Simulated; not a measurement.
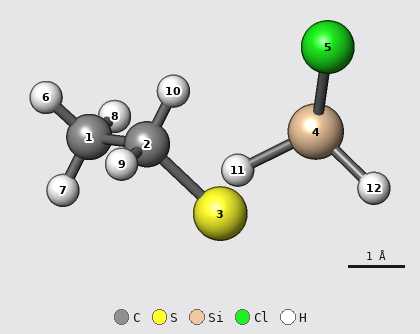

Fig. 1: The starting structure (ball-and-stick view, seen at a tilt; atoms are numbered from 1 in the order of the input).

## Molecular dynamics of C₂H₇ClSSi (part 1 of 4)

The run: molecular dynamics of C₂H₇ClSSi. Method and program: UKS B3LYP-D4/6-31G*.

It belongs to a series of runs on one base structure; here: dynamics from the highest image of the converged band. Figures and captions count atoms from 1; the log counts them from 0 in places.

**The input**
```yaml
crystal:
  periodic: [false, false, false]
  atoms:
    - { symbol: C, position_ang: [-0.639665, 0.335616, 1.627273] }
    - { symbol: C, position_ang: [0.603887, 0.334528, 0.745365] }
    - { symbol: S, position_ang: [0.827594, -1.230754, -0.220918] }
    - { symbol: Si, position_ang: [-0.312877, -0.596378, -2.339191] }
    - { symbol: Cl, position_ang: [0.63402, 1.214617, -2.845876] }
    - { symbol: H, position_ang: [-0.683081, 1.263956, 2.209485] }
    - { symbol: H, position_ang: [-0.633503, -0.508145, 2.323991] }
    - { symbol: H, position_ang: [-1.553839, 0.274423, 1.026644] }
    - { symbol: H, position_ang: [1.515478, 0.406921, 1.346033] }
    - { symbol: H, position_ang: [0.611396, 1.17846, 0.049623] }
    - { symbol: H, position_ang: [-0.732587, -1.053671, -0.835383] }
    - { symbol: H, position_ang: [0.440176, -1.674674, -3.053144] }
magnetization:
  spin_polarized: true
basis:
  gaussian: { orbitals: "6-31G*" }
hamiltonian:
  xc: b3lyp
  dispersion: d4
md:
  timestep: 0.5
  n_steps: 200
  ensemble: nve
  temperature: 100.0
  initial_velocities: maxwell_boltzmann
  seed: 11319
```

Hardware: 2 threads of AMD EPYC (Zen 5), 16 GiB of memory available, shared host.

Launched with:
```bash
dft run input.yaml --threads 2 --pin off --max-ram 3072MiB --backend cpu --events-out ev --progress --plain --runs-dir out
```

**What the program printed**
```
Engine: dft, x86_64-unknown-linux-gnu
Functional definition: B3LYP
  parameter a0 = 0.2
  parameter ax = 0.72
  parameter ac = 0.81
  exchange = (1 - a0 - ax)*slater_x + ax*b88_x + a0*exact_x
  correlation = (1 - ac)*vwn_rpa_c + ac*lyp_c
1105 factors; integrals over basis functions are off by at most 5.6e-4 eV
mean field evaluation 1: about -33418.8654 eV, gradient 3.0e1 eV
mean field evaluation 2: about -33415.8936 eV, gradient 3.7e1 eV
mean field evaluation 4: about -33423.2006 eV, gradient 3.0e0 eV
mean field evaluation 8: about -33423.2748 eV, gradient 3.3e-2 eV
mean field evaluation 16: about -33423.2748 eV, gradient 1.4e-5 eV
mean field -33423.27478411 eV, -1228.2826932068 hartree, gradient 1.4e-5 eV, S^2 0.000000; 1 other end points of the search recorded, 0 dependent functions left out
the calculation of the forces begins
reference -33423.27503722 eV, -1228.2827025084 hartree; 33, 33 occupied and 68, 68 virtual orbitals, 1105 factors
md step     0: t =     0.00 fs  T =   100.0 K  F+E_penalty+E_count = -33423.79563491 eV  E_kin = 0.129260 eV  conserved = -33423.66637491 eV  (37 SCF iters)
these checks for a lower state are left out or cut short: starts, cluster_reference, orbital_swaps, neighbouring_geometries, increment
1105 factors; integrals over basis functions are off by at most 5.6e-4 eV
mean field -33423.27236050 eV, -1228.2826041408 hartree, gradient 8.8e-6 eV, S^2 0.000000; 0 other end points of the search recorded, 0 dependent functions left out
the calculation of the forces begins
reference -33423.27261369 eV, -1228.2826134452 hartree; 33, 33 occupied and 68, 68 virtual orbitals, 1105 factors
md step     1: t =     0.50 fs  T =    97.8 K  F+E_penalty+E_count = -33423.79276601 eV  E_kin = 0.126439 eV  conserved = -33423.66632743 eV  (29 SCF iters)
[... from here on the SCF iterations and repeated set-up lines of each step are left out, up to the last step ...]
md step     2: t =     1.00 fs  T =    91.8 K  F+E_penalty+E_count = -33423.78486386 eV  E_kin = 0.118649 eV  conserved = -33423.66621490 eV  (29 SCF iters)
md step     3: t =     1.50 fs  T =    83.2 K  F+E_penalty+E_count = -33423.77366784 eV  E_kin = 0.107598 eV  conserved = -33423.66607004 eV  (30 SCF iters)
md step     4: t =     2.00 fs  T =    73.9 K  F+E_penalty+E_count = -33423.76143750 eV  E_kin = 0.095506 eV  conserved = -33423.66593121 eV  (29 SCF iters)
md step     5: t =     2.50 fs  T =    65.4 K  F+E_penalty+E_count = -33423.75034700 eV  E_kin = 0.084515 eV  conserved = -33423.66583243 eV  (29 SCF iters)
md step     6: t =     3.00 fs  T =    58.9 K  F+E_penalty+E_count = -33423.74195272 eV  E_kin = 0.076159 eV  conserved = -33423.66579328 eV  (29 SCF iters)
md step     7: t =     3.50 fs  T =    55.0 K  F+E_penalty+E_count = -33423.73688263 eV  E_kin = 0.071068 eV  conserved = -33423.66581482 eV  (29 SCF iters)
md step     8: t =     4.00 fs  T =    53.3 K  F+E_penalty+E_count = -33423.73481582 eV  E_kin = 0.068935 eV  conserved = -33423.66588083 eV  (29 SCF iters)
md step     9: t =     4.50 fs  T =    53.2 K  F+E_penalty+E_count = -33423.73473331 eV  E_kin = 0.068769 eV  conserved = -33423.66596450 eV  (28 SCF iters)
md step    10: t =     5.00 fs  T =    53.6 K  F+E_penalty+E_count = -33423.73534230 eV  E_kin = 0.069307 eV  conserved = -33423.66603578 eV  (29 SCF iters)
md step    11: t =     5.50 fs  T =    53.7 K  F+E_penalty+E_count = -33423.73554514 eV  E_kin = 0.069474 eV  conserved = -33423.66607074 eV  (30 SCF iters)
md step    12: t =     6.00 fs  T =    53.2 K  F+E_penalty+E_count = -33423.73481557 eV  E_kin = 0.068758 eV  conserved = -33423.66605797 eV  (29 SCF iters)
md step    13: t =     6.50 fs  T =    52.1 K  F+E_penalty+E_count = -33423.73337389 eV  E_kin = 0.067371 eV  conserved = -33423.66600254 eV  (29 SCF iters)
md step    14: t =     7.00 fs  T =    51.2 K  F+E_penalty+E_count = -33423.73209672 eV  E_kin = 0.066170 eV  conserved = -33423.66592675 eV  (29 SCF iters)
md step    15: t =     7.50 fs  T =    51.3 K  F+E_penalty+E_count = -33423.73216482 eV  E_kin = 0.066302 eV  conserved = -33423.66586325 eV  (29 SCF iters)
md step    16: t =     8.00 fs  T =    53.2 K  F+E_penalty+E_count = -33423.73455415 eV  E_kin = 0.068711 eV  conserved = -33423.66584332 eV  (29 SCF iters)
md step    17: t =     8.50 fs  T =    57.0 K  F+E_penalty+E_count = -33423.73955772 eV  E_kin = 0.073675 eV  conserved = -33423.66588235 eV  (29 SCF iters)
md step    18: t =     9.00 fs  T =    62.3 K  F+E_penalty+E_count = -33423.74654996 eV  E_kin = 0.080578 eV  conserved = -33423.66597230 eV  (28 SCF iters)
md step    19: t =     9.50 fs  T =    68.1 K  F+E_penalty+E_count = -33423.75411302 eV  E_kin = 0.088029 eV  conserved = -33423.66608434 eV  (28 SCF iters)
md step    20: t =    10.00 fs  T =    73.0 K  F+E_penalty+E_count = -33423.76048554 eV  E_kin = 0.094305 eV  conserved = -33423.66618051 eV  (30 SCF iters)
md step    21: t =    10.50 fs  T =    75.8 K  F+E_penalty+E_count = -33423.76415050 eV  E_kin = 0.097921 eV  conserved = -33423.66622921 eV  (30 SCF iters)
md step    22: t =    11.00 fs  T =    75.9 K  F+E_penalty+E_count = -33423.76432919 eV  E_kin = 0.098113 eV  conserved = -33423.66621606 eV  (30 SCF iters)
md step    23: t =    11.50 fs  T =    73.5 K  F+E_penalty+E_count = -33423.76120847 eV  E_kin = 0.095061 eV  conserved = -33423.66614772 eV  (29 SCF iters)
md step    24: t =    12.00 fs  T =    69.5 K  F+E_penalty+E_count = -33423.75584180 eV  E_kin = 0.089794 eV  conserved = -33423.66604799 eV  (28 SCF iters)
md step    25: t =    12.50 fs  T =    64.9 K  F+E_penalty+E_count = -33423.74977915 eV  E_kin = 0.083830 eV  conserved = -33423.66594925 eV  (37 SCF iters)
md step    26: t =    13.00 fs  T =    60.9 K  F+E_penalty+E_count = -33423.74455979 eV  E_kin = 0.078678 eV  conserved = -33423.66588224 eV  (29 SCF iters)
md step    27: t =    13.50 fs  T =    58.3 K  F+E_penalty+E_count = -33423.74123269 eV  E_kin = 0.075367 eV  conserved = -33423.66586603 eV  (29 SCF iters)
md step    28: t =    14.00 fs  T =    57.4 K  F+E_penalty+E_count = -33423.74005596 eV  E_kin = 0.074153 eV  conserved = -33423.66590278 eV  (29 SCF iters)
md step    29: t =    14.50 fs  T =    57.6 K  F+E_penalty+E_count = -33423.74046241 eV  E_kin = 0.074485 eV  conserved = -33423.66597748 eV  (29 SCF iters)
md step    30: t =    15.00 fs  T =    58.2 K  F+E_penalty+E_count = -33423.74129503 eV  E_kin = 0.075232 eV  conserved = -33423.66606291 eV  (30 SCF iters)
md step    31: t =    15.50 fs  T =    58.1 K  F+E_penalty+E_count = -33423.74123522 eV  E_kin = 0.075107 eV  conserved = -33423.66612791 eV  (29 SCF iters)
md step    32: t =    16.00 fs  T =    56.6 K  F+E_penalty+E_count = -33423.73929519 eV  E_kin = 0.073149 eV  conserved = -33423.66614596 eV  (30 SCF iters)
md step    33: t =    16.50 fs  T =    53.5 K  F+E_penalty+E_count = -33423.73523204 eV  E_kin = 0.069129 eV  conserved = -33423.66610344 eV  (30 SCF iters)
md step    34: t =    17.00 fs  T =    49.3 K  F+E_penalty+E_count = -33423.72975364 eV  E_kin = 0.063748 eV  conserved = -33423.66600558 eV  (30 SCF iters)
md step    35: t =    17.50 fs  T =    45.3 K  F+E_penalty+E_count = -33423.72442559 eV  E_kin = 0.058547 eV  conserved = -33423.66587837 eV  (30 SCF iters)
md step    36: t =    18.00 fs  T =    42.9 K  F+E_penalty+E_count = -33423.72125968 eV  E_kin = 0.055497 eV  conserved = -33423.66576227 eV  (30 SCF iters)
md step    37: t =    18.50 fs  T =    43.6 K  F+E_penalty+E_count = -33423.72207901 eV  E_kin = 0.056380 eV  conserved = -33423.66569911 eV  (30 SCF iters)
md step    38: t =    19.00 fs  T =    48.1 K  F+E_penalty+E_count = -33423.72786849 eV  E_kin = 0.062153 eV  conserved = -33423.66571539 eV  (29 SCF iters)
md step    39: t =    19.50 fs  T =    56.1 K  F+E_penalty+E_count = -33423.73836980 eV  E_kin = 0.072560 eV  conserved = -33423.66580948 eV  (30 SCF iters)
md step    40: t =    20.00 fs  T =    66.7 K  F+E_penalty+E_count = -33423.75210779 eV  E_kin = 0.086156 eV  conserved = -33423.66595210 eV  (30 SCF iters)
md step    41: t =    20.50 fs  T =    77.9 K  F+E_penalty+E_count = -33423.76684545 eV  E_kin = 0.100748 eV  conserved = -33423.66609775 eV  (29 SCF iters)
md step    42: t =    21.00 fs  T =    88.3 K  F+E_penalty+E_count = -33423.78028349 eV  E_kin = 0.114079 eV  conserved = -33423.66620400 eV  (30 SCF iters)
md step    43: t =    21.50 fs  T =    96.3 K  F+E_penalty+E_count = -33423.79072751 eV  E_kin = 0.124483 eV  conserved = -33423.66624487 eV  (30 SCF iters)
md step    44: t =    22.00 fs  T =   101.6 K  F+E_penalty+E_count = -33423.79750247 eV  E_kin = 0.131286 eV  conserved = -33423.66621691 eV  (30 SCF iters)
md step    45: t =    22.50 fs  T =   104.3 K  F+E_penalty+E_count = -33423.80101514 eV  E_kin = 0.134878 eV  conserved = -33423.66613726 eV  (29 SCF iters)
md step    46: t =    23.00 fs  T =   105.6 K  F+E_penalty+E_count = -33423.80249475 eV  E_kin = 0.136459 eV  conserved = -33423.66603576 eV  (29 SCF iters)
md step    47: t =    23.50 fs  T =   106.4 K  F+E_penalty+E_count = -33423.80353165 eV  E_kin = 0.137587 eV  conserved = -33423.66594479 eV  (30 SCF iters)
md step    48: t =    24.00 fs  T =   108.1 K  F+E_penalty+E_count = -33423.80557232 eV  E_kin = 0.139683 eV  conserved = -33423.66588974 eV  (29 SCF iters)
md step    49: t =    24.50 fs  T =   111.1 K  F+E_penalty+E_count = -33423.80952103 eV  E_kin = 0.143638 eV  conserved = -33423.66588260 eV  (29 SCF iters)
md step    50: t =    25.00 fs  T =   115.8 K  F+E_penalty+E_count = -33423.81555187 eV  E_kin = 0.149632 eV  conserved = -33423.66592029 eV  (30 SCF iters)
md step    51: t =    25.50 fs  T =   121.6 K  F+E_penalty+E_count = -33423.82316065 eV  E_kin = 0.157175 eV  conserved = -33423.66598612 eV  (32 SCF iters)
md step    52: t =    26.00 fs  T =   127.9 K  F+E_penalty+E_count = -33423.83142164 eV  E_kin = 0.165364 eV  conserved = -33423.66605725 eV  (29 SCF iters)
md step    53: t =    26.50 fs  T =   134.0 K  F+E_penalty+E_count = -33423.83935446 eV  E_kin = 0.173245 eV  conserved = -33423.66610973 eV  (29 SCF iters)
md step    54: t =    27.00 fs  T =   139.4 K  F+E_penalty+E_count = -33423.84630113 eV  E_kin = 0.180176 eV  conserved = -33423.66612492 eV  (34 SCF iters)
md step    55: t =    27.50 fs  T =   144.0 K  F+E_penalty+E_count = -33423.85221343 eV  E_kin = 0.186118 eV  conserved = -33423.66609500 eV  (34 SCF iters)
md step    56: t =    28.00 fs  T =   148.3 K  F+E_penalty+E_count = -33423.85776899 eV  E_kin = 0.191745 eV  conserved = -33423.66602396 eV  (33 SCF iters)
md step    57: t =    28.50 fs  T =   153.4 K  F+E_penalty+E_count = -33423.86427786 eV  E_kin = 0.198348 eV  conserved = -33423.66593004 eV  (32 SCF iters)
md step    58: t =    29.00 fs  T =   160.6 K  F+E_penalty+E_count = -33423.87337972 eV  E_kin = 0.207540 eV  conserved = -33423.66583934 eV  (34 SCF iters)
md step    59: t =    29.50 fs  T =   170.8 K  F+E_penalty+E_count = -33423.88661650 eV  E_kin = 0.220839 eV  conserved = -33423.66577799 eV  (28 SCF iters)
md step    60: t =    30.00 fs  T =   185.1 K  F+E_penalty+E_count = -33423.90500936 eV  E_kin = 0.239244 eV  conserved = -33423.66576525 eV  (28 SCF iters)
md step    61: t =    30.50 fs  T =   203.4 K  F+E_penalty+E_count = -33423.92876160 eV  E_kin = 0.262954 eV  conserved = -33423.66580756 eV  (28 SCF iters)
md step    62: t =    31.00 fs  T =   225.3 K  F+E_penalty+E_count = -33423.95716160 eV  E_kin = 0.291260 eV  conserved = -33423.66590146 eV  (32 SCF iters)
md step    63: t =    31.50 fs  T =   249.6 K  F+E_penalty+E_count = -33423.98867724 eV  E_kin = 0.322645 eV  conserved = -33423.66603185 eV  (32 SCF iters)
md step    64: t =    32.00 fs  T =   274.7 K  F+E_penalty+E_count = -33424.02122598 eV  E_kin = 0.355051 eV  conserved = -33423.66617500 eV  (31 SCF iters, 3 dispersion substeps)
md step    65: t =    32.50 fs  T =   298.8 K  F+E_penalty+E_count = -33424.05257340 eV  E_kin = 0.386272 eV  conserved = -33423.66630104 eV  (32 SCF iters, 3 dispersion substeps)
md step    66: t =    33.00 fs  T =   320.6 K  F+E_penalty+E_count = -33424.08079667 eV  E_kin = 0.414412 eV  conserved = -33423.66638440 eV  (32 SCF iters, 3 dispersion substeps)
md step    67: t =    33.50 fs  T =   339.1 K  F+E_penalty+E_count = -33424.10468119 eV  E_kin = 0.438269 eV  conserved = -33423.66641208 eV  (32 SCF iters, 3 dispersion substeps)
md step    68: t =    34.00 fs  T =   354.0 K  F+E_penalty+E_count = -33424.12391563 eV  E_kin = 0.457527 eV  conserved = -33423.66638844 eV  (32 SCF iters, 3 dispersion substeps)
md step    69: t =    34.50 fs  T =   365.7 K  F+E_penalty+E_count = -33424.13901708 eV  E_kin = 0.472685 eV  conserved = -33423.66633228 eV  (32 SCF iters, 3 dispersion substeps)
md step    70: t =    35.00 fs  T =   375.0 K  F+E_penalty+E_count = -33424.15103852 eV  E_kin = 0.484772 eV  conserved = -33423.66626658 eV  (32 SCF iters, 3 dispersion substeps)
md step    71: t =    35.50 fs  T =   382.9 K  F+E_penalty+E_count = -33424.16120611 eV  E_kin = 0.494997 eV  conserved = -33423.66620921 eV  (32 SCF iters, 3 dispersion substeps)
md step    72: t =    36.00 fs  T =   390.3 K  F+E_penalty+E_count = -33424.17063742 eV  E_kin = 0.504471 eV  conserved = -33423.66616667 eV  (31 SCF iters, 3 dispersion substeps)
md step    73: t =    36.50 fs  T =   397.7 K  F+E_penalty+E_count = -33424.18023211 eV  E_kin = 0.514097 eV  conserved = -33423.66613484 eV  (32 SCF iters, 3 dispersion substeps)
md step    74: t =    37.00 fs  T =   405.9 K  F+E_penalty+E_count = -33424.19073092 eV  E_kin = 0.524628 eV  conserved = -33423.66610264 eV  (32 SCF iters, 3 dispersion substeps)
md step    75: t =    37.50 fs  T =   415.3 K  F+E_penalty+E_count = -33424.20287531 eV  E_kin = 0.536816 eV  conserved = -33423.66605968 eV  (32 SCF iters, 3 dispersion substeps)
md step    76: t =    38.00 fs  T =   426.7 K  F+E_penalty+E_count = -33424.21755648 eV  E_kin = 0.551554 eV  conserved = -33423.66600287 eV  (32 SCF iters, 3 dispersion substeps)
md step    77: t =    38.50 fs  T =   440.9 K  F+E_penalty+E_count = -33424.23584365 eV  E_kin = 0.569902 eV  conserved = -33423.66594184 eV  (32 SCF iters, 3 dispersion substeps)
md step    78: t =    39.00 fs  T =   458.7 K  F+E_penalty+E_count = -33424.25881132 eV  E_kin = 0.592912 eV  conserved = -33423.66589937 eV  (32 SCF iters, 3 dispersion substeps)
md step    79: t =    39.50 fs  T =   480.6 K  F+E_penalty+E_count = -33424.28716391 eV  E_kin = 0.621259 eV  conserved = -33423.66590526 eV  (32 SCF iters, 3 dispersion substeps)
md step    80: t =    40.00 fs  T =   506.6 K  F+E_penalty+E_count = -33424.32076720 eV  E_kin = 0.654786 eV  conserved = -33423.66598140 eV  (31 SCF iters, 3 dispersion substeps)
md step    81: t =    40.50 fs  T =   535.5 K  F+E_penalty+E_count = -33424.35830891 eV  E_kin = 0.692182 eV  conserved = -33423.66612658 eV  (31 SCF iters, 3 dispersion substeps)
md step    82: t =    41.00 fs  T =   565.5 K  F+E_penalty+E_count = -33424.39732016 eV  E_kin = 0.731010 eV  conserved = -33423.66630997 eV  (32 SCF iters, 3 dispersion substeps)
md step    83: t =    41.50 fs  T =   594.3 K  F+E_penalty+E_count = -33424.43465643 eV  E_kin = 0.768177 eV  conserved = -33423.66647926 eV  (32 SCF iters, 3 dispersion substeps)
md step    84: t =    42.00 fs  T =   619.5 K  F+E_penalty+E_count = -33424.46731205 eV  E_kin = 0.800732 eV  conserved = -33423.66658012 eV  (30 SCF iters, 3 dispersion substeps)
md step    85: t =    42.50 fs  T =   639.6 K  F+E_penalty+E_count = -33424.49326504 eV  E_kin = 0.826683 eV  conserved = -33423.66658169 eV  (31 SCF iters, 3 dispersion substeps)
md step    86: t =    43.00 fs  T =   654.1 K  F+E_penalty+E_count = -33424.51199233 eV  E_kin = 0.845502 eV  conserved = -33423.66649082 eV  (31 SCF iters, 3 dispersion substeps)
md step    87: t =    43.50 fs  T =   663.8 K  F+E_penalty+E_count = -33424.52442586 eV  E_kin = 0.858077 eV  conserved = -33423.66634906 eV  (31 SCF iters, 3 dispersion substeps)
md step    88: t =    44.00 fs  T =   670.1 K  F+E_penalty+E_count = -33424.53237267 eV  E_kin = 0.866155 eV  conserved = -33423.66621727 eV  (32 SCF iters, 3 dispersion substeps)
md step    89: t =    44.50 fs  T =   674.2 K  F+E_penalty+E_count = -33424.53764290 eV  E_kin = 0.871492 eV  conserved = -33423.66615064 eV  (31 SCF iters, 3 dispersion substeps)
md step    90: t =    45.00 fs  T =   677.0 K  F+E_penalty+E_count = -33424.54124895 eV  E_kin = 0.875074 eV  conserved = -33423.66617502 eV  (32 SCF iters, 3 dispersion substeps)
md step    91: t =    45.50 fs  T =   678.3 K  F+E_penalty+E_count = -33424.54300590 eV  E_kin = 0.876728 eV  conserved = -33423.66627835 eV  (32 SCF iters, 3 dispersion substeps)
md step    92: t =    46.00 fs  T =   677.1 K  F+E_penalty+E_count = -33424.54165662 eV  E_kin = 0.875233 eV  conserved = -33423.66642320 eV  (30 SCF iters, 3 dispersion substeps)
md step    93: t =    46.50 fs  T =   672.2 K  F+E_penalty+E_count = -33424.53539310 eV  E_kin = 0.868831 eV  conserved = -33423.66656177 eV  (32 SCF iters, 3 dispersion substeps)
md step    94: t =    47.00 fs  T =   662.1 K  F+E_penalty+E_count = -33424.52254240 eV  E_kin = 0.855891 eV  conserved = -33423.66665116 eV  (32 SCF iters, 3 dispersion substeps)
md step    95: t =    47.50 fs  T =   646.4 K  F+E_penalty+E_count = -33424.50218329 eV  E_kin = 0.835519 eV  conserved = -33423.66666476 eV  (32 SCF iters, 3 dispersion substeps)
md step    96: t =    48.00 fs  T =   625.1 K  F+E_penalty+E_count = -33424.47454201 eV  E_kin = 0.807949 eV  conserved = -33423.66659334 eV  (32 SCF iters, 3 dispersion substeps)
md step    97: t =    48.50 fs  T =   599.3 K  F+E_penalty+E_count = -33424.44112322 eV  E_kin = 0.774678 eV  conserved = -33423.66644537 eV  (32 SCF iters, 3 dispersion substeps)
md step    98: t =    49.00 fs  T =   571.2 K  F+E_penalty+E_count = -33424.40457288 eV  E_kin = 0.738328 eV  conserved = -33423.66624469 eV  (32 SCF iters, 3 dispersion substeps)
md step    99: t =    49.50 fs  T =   543.3 K  F+E_penalty+E_count = -33424.36829522 eV  E_kin = 0.702267 eV  conserved = -33423.66602827 eV  (32 SCF iters, 3 dispersion substeps)
md step   100: t =    50.00 fs  T =   518.4 K  F+E_penalty+E_count = -33424.33586210 eV  E_kin = 0.670021 eV  conserved = -33423.66584151 eV  (32 SCF iters, 3 dispersion substeps)
md step   101: t =    50.50 fs  T =   498.7 K  F+E_penalty+E_count = -33424.31030120 eV  E_kin = 0.644574 eV  conserved = -33423.66572712 eV  (28 SCF iters, 3 dispersion substeps)
md step   102: t =    51.00 fs  T =   485.6 K  F+E_penalty+E_count = -33424.29342886 eV  E_kin = 0.627717 eV  conserved = -33423.66571179 eV  (28 SCF iters, 3 dispersion substeps)
md step   103: t =    51.50 fs  T =   479.4 K  F+E_penalty+E_count = -33424.28543064 eV  E_kin = 0.619633 eV  conserved = -33423.66579804 eV  (28 SCF iters, 3 dispersion substeps)
md step   104: t =    52.00 fs  T =   478.8 K  F+E_penalty+E_count = -33424.28483149 eV  E_kin = 0.618869 eV  conserved = -33423.66596212 eV  (32 SCF iters, 3 dispersion substeps)
```

The B3LYP-D4/6-31G* dynamics run behind this (12 atoms in its input) took 6.3 min (wall time) on 2 threads of AMD EPYC 9R45 (Zen 5). The machine was shared, and the program was a development build.
